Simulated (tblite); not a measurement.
## Geometry relaxation, with input and output: C$_{2}$H$_{5}$AlCl

C$_{2}$H$_{5}$AlCl, multiplicity 2, computed with GFN2-xTB geometry optimisation, gas phase (tblite 0.8.0).

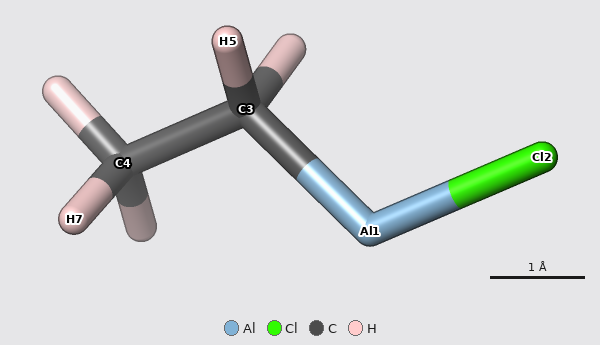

Figure 1. The structure as given in the input (stick view, seen at a tilt; atoms are numbered from 1 in the order of the input). Sticks mark near contacts. Bond lengths as drawn: Al–C 1.95 Å, Al–Cl 2.11 Å, C–C 1.54 Å and C–H 1.08 to 1.12 Å.

Input
```
{"job": {"kind": "relax", "xc": "GFN2-xTB", "basis": "xTB"}, "charge": 0, "multiplicity": 2}
Al    -0.128000     0.515400     0.792300
Cl     0.197800     1.486400     2.637100
C     -1.931200     0.640000     0.058200
C     -2.155900    -0.001400    -1.327900
H     -2.657200     0.233300     0.812700
H     -2.216000     1.720900    -0.003800
H     -1.940600    -1.091300    -1.288100
H     -1.480100     0.422300    -2.072200
H     -3.177500     0.090000    -1.676600
```

The first line tells a small driver script what to run in tblite; the rest is the geometry in Å.

Machine: 1 CPU thread, shared host.

Launch command:
```bash
OMP_NUM_THREADS=1 python <driver script> task.json out
```

What the program printed
```
step      E/eV     max force
  0    -338.49886    1.622
  1    -338.57489    0.879
  2    -338.59622    0.214
  3    -338.59925    0.192
  4    -338.60253    0.196
  5    -338.60483    0.179
  6    -338.60635    0.112
  7    -338.60714    0.077
  8    -338.60783    0.104
  9    -338.60864    0.119
 10    -338.60955    0.102
 11    -338.61030    0.080
 12    -338.61087    0.074
 13    -338.61143    0.075
 14    -338.61210    0.081
 15    -338.61271    0.069
 16    -338.61308    0.056
 17    -338.61330    0.048
 18    -338.61350    0.048
 19    -338.61378    0.059
 20    -338.61411    0.057
 21    -338.61439    0.047
 22    -338.61459    0.043
 23    -338.61479    0.051
 24    -338.61512    0.061
 25    -338.61561    0.073
 26    -338.61622    0.081
 27    -338.61684    0.064
 28    -338.61743    0.068
 29    -338.61806    0.081
 30    -338.61875    0.083
 31    -338.61921    0.057
 32    -338.61941    0.034
 33    -338.61950    0.027
 34    -338.61956    0.022
 35    -338.61962    0.020
 36    -338.61966    0.015
 37    -338.61968    0.013
 38    -338.61970    0.012
 39    -338.61971    0.011
 40    -338.61972    0.007
```

Trajectory as extended XYZ (Å, eV, eV/Å), 23 of the 41 frames kept, from step=0 to step=40
```
9
Properties=species:S:1:pos:R:3:forces:R:3 step=0 energy=-338.49886
Al   -0.1280    0.5154    0.7923    1.0300   0.3810   1.1930
Cl    0.1978    1.4864    2.6371   -0.0440  -0.4080  -0.7170
C    -1.9312    0.6400    0.0582   -1.5200   0.3410  -0.4100
C    -2.1559   -0.0014   -1.3279    0.3540  -0.8280   0.3020
H    -2.6572    0.2333    0.8127    0.3380   0.0600  -0.5020
H    -2.2160    1.7209   -0.0038    0.1590  -0.4040  -0.0030
H    -1.9406   -1.0913   -1.2881   -0.0480   0.5750   0.0450
H    -1.4801    0.4223   -2.0722   -0.1040   0.0700   0.0960
H    -3.1775    0.0900   -1.6766   -0.1650   0.2130  -0.0030
9
Properties=species:S:1:pos:R:3:forces:R:3 step=2 energy=-338.59622
Al   -0.0999    0.5269    0.8266    0.1480   0.0410   0.1430
Cl    0.1973    1.4745    2.6166    0.0670  -0.0300  -0.0090
C    -1.9657    0.6459    0.0465    0.1360  -0.0460  -0.0760
C    -2.1527   -0.0161   -1.3225   -0.1080   0.0730  -0.0260
H    -2.6509    0.2331    0.7985   -0.1290  -0.1190  -0.1230
H    -2.2137    1.7130   -0.0058   -0.0840   0.0790  -0.1150
H    -1.9399   -1.0811   -1.2851    0.0600  -0.0720   0.1030
H    -1.4844    0.4236   -2.0671   -0.0810   0.0130   0.1220
H    -3.1785    0.0958   -1.6759   -0.0090   0.0600  -0.0190
9
Properties=species:S:1:pos:R:3:forces:R:3 step=4 energy=-338.60253
Al   -0.0894    0.5296    0.8364   -0.0120  -0.0440  -0.0860
Cl    0.2014    1.4724    2.6157    0.0920   0.0620   0.1620
C    -1.9632    0.6453    0.0426    0.0540   0.0330   0.0670
C    -2.1571   -0.0160   -1.3227    0.0080  -0.0430   0.0280
H    -2.6565    0.2268    0.7892   -0.0360  -0.0520  -0.1340
H    -2.2177    1.7151   -0.0124   -0.0360  -0.0350  -0.0800
H    -1.9371   -1.0824   -1.2792   -0.0030   0.0180   0.0580
H    -1.4888    0.4249   -2.0607   -0.0090   0.0350   0.0010
H    -3.1801    0.0998   -1.6770   -0.0580   0.0270  -0.0150
9
Properties=species:S:1:pos:R:3:forces:R:3 step=5 energy=-338.60483
Al   -0.0848    0.5298    0.8389   -0.0530  -0.0320  -0.0850
Cl    0.2056    1.4730    2.6191    0.0900   0.0530   0.1450
C    -1.9603    0.6457    0.0423   -0.0360   0.0390   0.0600
C    -2.1591   -0.0166   -1.3222    0.0470  -0.0380   0.0400
H    -2.6602    0.2226    0.7816    0.0080  -0.0150  -0.1070
H    -2.2206    1.7155   -0.0175   -0.0090  -0.0740  -0.0500
H    -1.9358   -1.0828   -1.2750   -0.0310   0.0380   0.0300
H    -1.4911    0.4263   -2.0576    0.0140   0.0270  -0.0450
H    -3.1822    0.1023   -1.6779   -0.0310   0.0020   0.0130
9
Properties=species:S:1:pos:R:3:forces:R:3 step=7 energy=-338.60714
Al   -0.0821    0.5298    0.8399   -0.0600   0.0370   0.0310
Cl    0.2142    1.4749    2.6276    0.0700  -0.0130   0.0190
C    -1.9590    0.6468    0.0431   -0.0520  -0.0060  -0.0210
C    -2.1597   -0.0173   -1.3206    0.0390   0.0200  -0.0100
H    -2.6643    0.2172    0.7696   -0.0070  -0.0010  -0.0070
H    -2.2242    1.7132   -0.0251   -0.0060  -0.0270  -0.0090
H    -1.9358   -1.0823   -1.2692   -0.0350   0.0190  -0.0010
H    -1.4932    0.4286   -2.0561    0.0160  -0.0050  -0.0530
H    -3.1845    0.1048   -1.6775    0.0360  -0.0250   0.0490
9
Properties=species:S:1:pos:R:3:forces:R:3 step=9 energy=-338.60864
Al   -0.0862    0.5328    0.8426   -0.0340   0.0650   0.0940
Cl    0.2254    1.4751    2.6347    0.0510  -0.0470  -0.0480
C    -1.9615    0.6470    0.0424    0.0290  -0.0240  -0.0340
C    -2.1569   -0.0162   -1.3208   -0.0050   0.0210  -0.0500
H    -2.6677    0.2139    0.7623   -0.0490  -0.0090   0.0480
H    -2.2271    1.7100   -0.0303   -0.0310   0.0550   0.0100
H    -1.9386   -1.0807   -1.2659    0.0070  -0.0240  -0.0180
H    -1.4929    0.4295   -2.0599    0.0070  -0.0260  -0.0210
H    -3.1831    0.1041   -1.6733    0.0260  -0.0120   0.0190
9
Properties=species:S:1:pos:R:3:forces:R:3 step=11 energy=-338.61030
Al   -0.0941    0.5406    0.8515   -0.0090   0.0270   0.0430
Cl    0.2436    1.4726    2.6415    0.0420  -0.0220  -0.0110
C    -1.9640    0.6467    0.0401    0.0300   0.0130   0.0100
C    -2.1529   -0.0148   -1.3236   -0.0290  -0.0210  -0.0170
H    -2.6746    0.2096    0.7555   -0.0270   0.0160   0.0250
H    -2.2327    1.7090   -0.0359   -0.0370   0.0550   0.0290
H    -1.9415   -1.0797   -1.2635    0.0530  -0.0440  -0.0410
H    -1.4917    0.4289   -2.0666    0.0020  -0.0350   0.0080
H    -3.1805    0.1027   -1.6673   -0.0250   0.0120  -0.0470
9
Properties=species:S:1:pos:R:3:forces:R:3 step=13 energy=-338.61143
Al   -0.0999    0.5473    0.8598   -0.0010  -0.0220  -0.0380
Cl    0.2584    1.4696    2.6456    0.0440   0.0170   0.0580
C    -1.9651    0.6477    0.0392   -0.0440   0.0330   0.0140
C    -2.1520   -0.0156   -1.3261   -0.0150  -0.0320   0.0320
H    -2.6802    0.2086    0.7527    0.0200   0.0410  -0.0150
H    -2.2387    1.7113   -0.0372   -0.0190  -0.0110   0.0260
H    -1.9399   -1.0816   -1.2650    0.0410  -0.0040  -0.0360
H    -1.4908    0.4260   -2.0705   -0.0060  -0.0270   0.0220
H    -3.1804    0.1023   -1.6666   -0.0200   0.0050  -0.0620
9
Properties=species:S:1:pos:R:3:forces:R:3 step=15 energy=-338.61271
Al   -0.1069    0.5543    0.8679    0.0090  -0.0280  -0.0450
Cl    0.2800    1.4668    2.6543    0.0280   0.0140   0.0430
C    -1.9689    0.6508    0.0385   -0.0670   0.0070  -0.0150
C    -2.1527   -0.0184   -1.3274    0.0020  -0.0010   0.0280
H    -2.6863    0.2104    0.7490    0.0220   0.0340  -0.0050
H    -2.2479    1.7142   -0.0368   -0.0060  -0.0420  -0.0020
H    -1.9344   -1.0847   -1.2697   -0.0060   0.0410   0.0040
H    -1.4903    0.4201   -2.0730   -0.0070   0.0030   0.0320
H    -3.1811    0.1021   -1.6710    0.0240  -0.0290  -0.0400
9
Properties=species:S:1:pos:R:3:forces:R:3 step=16 energy=-338.61308
Al   -0.1087    0.5559    0.8696    0.0090  -0.0120  -0.0190
Cl    0.2876    1.4662    2.6580    0.0170  -0.0040   0.0070
C    -1.9713    0.6519    0.0379   -0.0340  -0.0070  -0.0150
C    -2.1531   -0.0192   -1.3272    0.0020   0.0140   0.0080
H    -2.6879    0.2116    0.7477    0.0020   0.0180   0.0150
H    -2.2511    1.7144   -0.0368   -0.0090  -0.0240  -0.0140
H    -1.9326   -1.0849   -1.2710   -0.0170   0.0350   0.0210
H    -1.4904    0.4183   -2.0728    0.0010   0.0190   0.0280
H    -3.1809    0.1014   -1.6735    0.0280  -0.0380  -0.0310
9
Properties=species:S:1:pos:R:3:forces:R:3 step=18 energy=-338.61350
Al   -0.1094    0.5563    0.8698   -0.0010   0.0110   0.0140
Cl    0.2942    1.4654    2.6609    0.0050  -0.0270  -0.0390
C    -1.9746    0.6524    0.0370    0.0190  -0.0080   0.0120
C    -2.1536   -0.0191   -1.3267    0.0000   0.0130  -0.0150
H    -2.6892    0.2136    0.7478   -0.0240  -0.0040   0.0320
H    -2.2542    1.7135   -0.0376   -0.0160   0.0150  -0.0200
H    -1.9319   -1.0835   -1.2707   -0.0070  -0.0040   0.0290
H    -1.4903    0.4181   -2.0709    0.0200   0.0320   0.0110
H    -3.1795    0.0987   -1.6776    0.0030  -0.0280  -0.0240
9
Properties=species:S:1:pos:R:3:forces:R:3 step=20 energy=-338.61411
Al   -0.1114    0.5582    0.8712   -0.0220   0.0140   0.0050
Cl    0.3063    1.4616    2.6627   -0.0010  -0.0300  -0.0480
C    -1.9793    0.6530    0.0368    0.0220   0.0150   0.0350
C    -2.1537   -0.0182   -1.3270    0.0050  -0.0090  -0.0070
H    -2.6932    0.2167    0.7503   -0.0230  -0.0160   0.0110
H    -2.2607    1.7130   -0.0407   -0.0110   0.0330  -0.0120
H    -1.9314   -1.0813   -1.2679    0.0200  -0.0410   0.0200
H    -1.4880    0.4208   -2.0673    0.0290   0.0280   0.0000
H    -3.1770    0.0919   -1.6864   -0.0210   0.0060  -0.0050
9
Properties=species:S:1:pos:R:3:forces:R:3 step=22 energy=-338.61459
Al   -0.1155    0.5613    0.8733   -0.0260  -0.0060  -0.0340
Cl    0.3194    1.4563    2.6627    0.0000  -0.0130  -0.0180
C    -1.9835    0.6547    0.0381   -0.0240   0.0190   0.0050
C    -2.1533   -0.0184   -1.3275    0.0130  -0.0150   0.0180
H    -2.6985    0.2187    0.7525   -0.0050  -0.0070  -0.0200
H    -2.2680    1.7144   -0.0441   -0.0030   0.0130   0.0000
H    -1.9294   -1.0817   -1.2647    0.0290  -0.0140   0.0080
H    -1.4843    0.4238   -2.0644    0.0100   0.0000   0.0170
H    -3.1755    0.0864   -1.6941    0.0060   0.0220   0.0230
9
Properties=species:S:1:pos:R:3:forces:R:3 step=24 energy=-338.61512
Al   -0.1219    0.5639    0.8722   -0.0070  -0.0200  -0.0490
Cl    0.3314    1.4498    2.6603    0.0010  -0.0010   0.0030
C    -1.9890    0.6580    0.0398   -0.0450   0.0000  -0.0340
C    -2.1516   -0.0196   -1.3265    0.0110   0.0050   0.0270
H    -2.7044    0.2195    0.7527   -0.0060   0.0110  -0.0280
H    -2.2751    1.7174   -0.0474   -0.0080  -0.0130   0.0090
H    -1.9246   -1.0836   -1.2608    0.0200   0.0400   0.0000
H    -1.4798    0.4267   -2.0600   -0.0120  -0.0320   0.0340
H    -3.1734    0.0835   -1.6985    0.0460   0.0090   0.0390
9
Properties=species:S:1:pos:R:3:forces:R:3 step=25 energy=-338.61561
Al   -0.1281    0.5654    0.8690    0.0140  -0.0210  -0.0420
Cl    0.3417    1.4434    2.6570   -0.0010   0.0000   0.0030
C    -1.9953    0.6612    0.0410   -0.0380  -0.0140  -0.0440
C    -2.1497   -0.0207   -1.3247    0.0060   0.0240   0.0240
H    -2.7102    0.2204    0.7525   -0.0170   0.0230  -0.0260
H    -2.2820    1.7203   -0.0504   -0.0190  -0.0250   0.0150
H    -1.9193   -1.0846   -1.2565    0.0120   0.0700  -0.0040
H    -1.4755    0.4292   -2.0543   -0.0170  -0.0510   0.0320
H    -3.1703    0.0809   -1.7019    0.0590  -0.0040   0.0420
9
Properties=species:S:1:pos:R:3:forces:R:3 step=27 energy=-338.61684
Al   -0.1420    0.5671    0.8572    0.0510  -0.0080   0.0000
Cl    0.3662    1.4258    2.6464   -0.0100  -0.0110  -0.0210
C    -2.0130    0.6690    0.0430    0.0210  -0.0170   0.0030
C    -2.1445   -0.0217   -1.3183    0.0010   0.0440   0.0030
H    -2.7265    0.2246    0.7516   -0.0540   0.0330  -0.0110
H    -2.3008    1.7261   -0.0576   -0.0430  -0.0260   0.0230
H    -1.9046   -1.0830   -1.2442    0.0050   0.0640  -0.0020
H    -1.4642    0.4343   -2.0369    0.0090  -0.0550  -0.0160
H    -3.1591    0.0734   -1.7093    0.0210  -0.0240   0.0210
9
Properties=species:S:1:pos:R:3:forces:R:3 step=29 energy=-338.61806
Al   -0.1518    0.5681    0.8452    0.0440   0.0040   0.0190
Cl    0.3905    1.4075    2.6345   -0.0120  -0.0150  -0.0300
C    -2.0297    0.6759    0.0459    0.0460   0.0130   0.0660
C    -2.1391   -0.0199   -1.3116    0.0090   0.0150  -0.0130
H    -2.7469    0.2317    0.7498   -0.0570   0.0170  -0.0040
H    -2.3232    1.7296   -0.0631   -0.0370   0.0010   0.0280
H    -1.8897   -1.0765   -1.2317    0.0100  -0.0140   0.0140
H    -1.4518    0.4357   -2.0210    0.0420  -0.0090  -0.0690
H    -3.1469    0.0636   -1.7162   -0.0440  -0.0130  -0.0110
9
Properties=species:S:1:pos:R:3:forces:R:3 step=31 energy=-338.61921
Al   -0.1610    0.5709    0.8350    0.0130   0.0010   0.0000
Cl    0.4200    1.3861    2.6213   -0.0040  -0.0020  -0.0030
C    -2.0462    0.6844    0.0523    0.0010   0.0200   0.0300
C    -2.1319   -0.0169   -1.3055    0.0160  -0.0160  -0.0100
H    -2.7740    0.2403    0.7461   -0.0140  -0.0030  -0.0090
H    -2.3512    1.7334   -0.0672   -0.0020   0.0170   0.0310
H    -1.8726   -1.0703   -1.2176    0.0030  -0.0440   0.0290
H    -1.4359    0.4355   -2.0094    0.0140   0.0230  -0.0500
H    -3.1356    0.0522   -1.7233   -0.0270   0.0040  -0.0170
9
Properties=species:S:1:pos:R:3:forces:R:3 step=33 energy=-338.61950
Al   -0.1610    0.5715    0.8345    0.0020  -0.0050  -0.0130
Cl    0.4221    1.3843    2.6200    0.0020   0.0040   0.0110
C    -2.0470    0.6858    0.0540   -0.0130   0.0010  -0.0150
C    -2.1302   -0.0169   -1.3056    0.0050  -0.0060  -0.0030
H    -2.7779    0.2406    0.7441    0.0020  -0.0030  -0.0090
H    -2.3540    1.7345   -0.0654    0.0080   0.0100   0.0240
H    -1.8709   -1.0713   -1.2152   -0.0040  -0.0020   0.0200
H    -1.4341    0.4351   -2.0120   -0.0150   0.0040  -0.0070
H    -3.1355    0.0520   -1.7227    0.0150  -0.0030  -0.0080
9
Properties=species:S:1:pos:R:3:forces:R:3 step=35 energy=-338.61962
Al   -0.1590    0.5703    0.8334   -0.0040   0.0020  -0.0010
Cl    0.4183    1.3859    2.6203    0.0000  -0.0020  -0.0010
C    -2.0461    0.6856    0.0537    0.0010  -0.0040  -0.0140
C    -2.1300   -0.0172   -1.3062   -0.0070   0.0070   0.0000
H    -2.7768    0.2401    0.7435    0.0020  -0.0050  -0.0060
H    -2.3517    1.7353   -0.0620    0.0070   0.0040   0.0100
H    -1.8719   -1.0723   -1.2138   -0.0020   0.0180   0.0080
H    -1.4357    0.4353   -2.0145   -0.0120  -0.0100   0.0080
H    -3.1357    0.0527   -1.7225    0.0160  -0.0090  -0.0050
9
Properties=species:S:1:pos:R:3:forces:R:3 step=36 energy=-338.61966
Al   -0.1588    0.5699    0.8321   -0.0080   0.0060   0.0050
Cl    0.4182    1.3853    2.6196   -0.0010  -0.0040  -0.0060
C    -2.0467    0.6860    0.0535    0.0060  -0.0010  -0.0040
C    -2.1297   -0.0171   -1.3060   -0.0070   0.0090   0.0010
H    -2.7775    0.2403    0.7433    0.0030  -0.0070  -0.0050
H    -2.3520    1.7358   -0.0608    0.0060   0.0020   0.0040
H    -1.8715   -1.0719   -1.2123    0.0000   0.0140   0.0040
H    -1.4357    0.4355   -2.0143   -0.0050  -0.0100   0.0050
H    -3.1348    0.0519   -1.7233    0.0040  -0.0080  -0.0050
9
Properties=species:S:1:pos:R:3:forces:R:3 step=38 energy=-338.61970
Al   -0.1603    0.5703    0.8307   -0.0070   0.0050   0.0050
Cl    0.4214    1.3828    2.6180   -0.0010  -0.0040  -0.0050
C    -2.0488    0.6870    0.0536    0.0040   0.0040   0.0070
C    -2.1293   -0.0166   -1.3053   -0.0030   0.0030   0.0010
H    -2.7800    0.2407    0.7425    0.0030  -0.0060  -0.0040
H    -2.3542    1.7369   -0.0601    0.0050   0.0020   0.0000
H    -1.8698   -1.0706   -1.2094    0.0040   0.0010   0.0020
H    -1.4347    0.4354   -2.0127    0.0060  -0.0030  -0.0030
H    -3.1329    0.0498   -1.7255   -0.0110  -0.0030  -0.0040
9
Properties=species:S:1:pos:R:3:forces:R:3 step=40 energy=-338.61972
Al   -0.1619    0.5713    0.8310    0.0000  -0.0010  -0.0010
Cl    0.4239    1.3814    2.6176    0.0000   0.0000   0.0020
C    -2.0497    0.6877    0.0537   -0.0020   0.0020   0.0020
C    -2.1292   -0.0163   -1.3051    0.0000  -0.0010  -0.0010
H    -2.7810    0.2402    0.7415    0.0010  -0.0010   0.0000
H    -2.3550    1.7376   -0.0598    0.0010   0.0010   0.0000
H    -1.8689   -1.0700   -1.2080    0.0030  -0.0010   0.0010
H    -1.4341    0.4350   -2.0126    0.0040   0.0000  -0.0020
H    -3.1326    0.0486   -1.7265   -0.0070   0.0000   0.0000
```

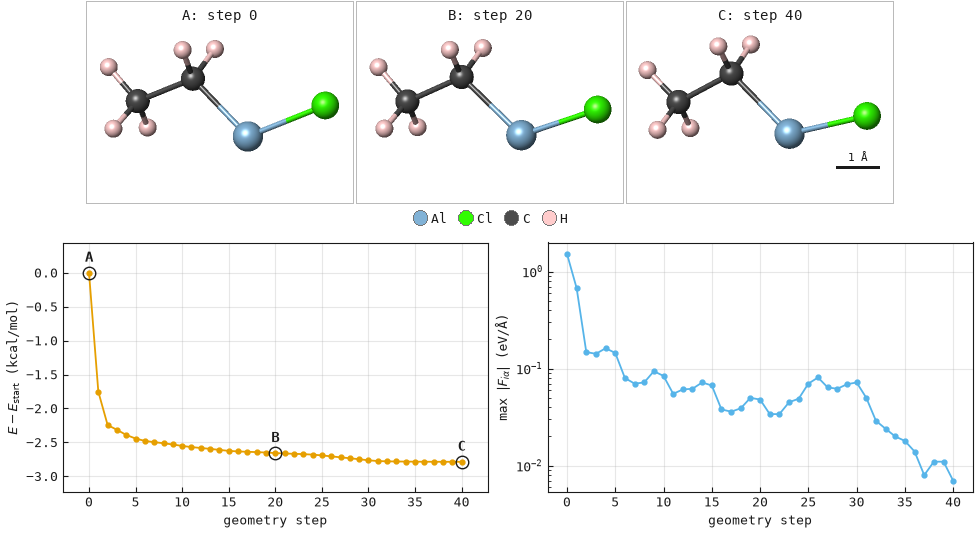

Figure 2. Frames of the relaxation (ball-and-stick view, seen at a tilt) above the curves, on which the letters mark them (steps are counted from 0).

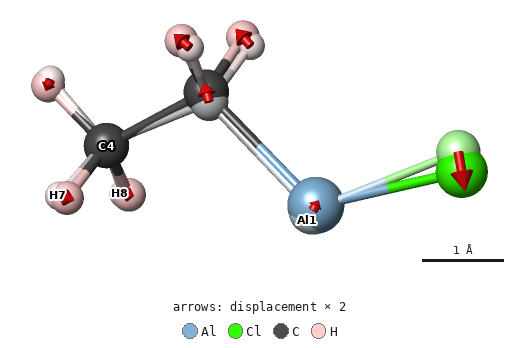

Figure 3. Start (faint) and end (solid) with the displacements as red arrows, magnified 2 times (ball-and-stick view, seen at a tilt). The two geometries are laid on each other by the best rigid fit. Over 40 geometry steps the energy falls by 2.79 kcal/mol. Largest force component: 1.5 eV/Å at the start, 0.007 eV/Å at the end. Cl2 moves most after the best rigid fit: 0.25 Å. Largest moves by element: Cl 0.25 Å, H 0.15 Å, C 0.13 Å, Al 0.07 Å. Distances before and after: Al1–C3 1.951 → 2.045 Å, Al1–Cl2 2.110 → 2.047 Å, C3–H5 1.123 → 1.099 Å, C4–H7 1.112 → 1.090 Å. Among the angles that change: Cl2–Al1–C3 116.3° → 125.0°, Al1–C3–C4 116.5° → 111.0°, H5–C3–H6 102.8° → 105.6°. (Atoms are counted from 1 in the order of the input.)

Results in brief

```json
{"quantity": "outcome", "value": "converged"}
{"quantity": "total energy", "value": "−338.6197 eV"}
{"quantity": "peak memory", "value": "0.63 GiB"}
```

Timing: the GFN2-xTB geometry optimisation behind this (9 atoms in its input) needed 0.29 s on one thread of Arm Neoverse N1. The machine was shared, so the time is rough.
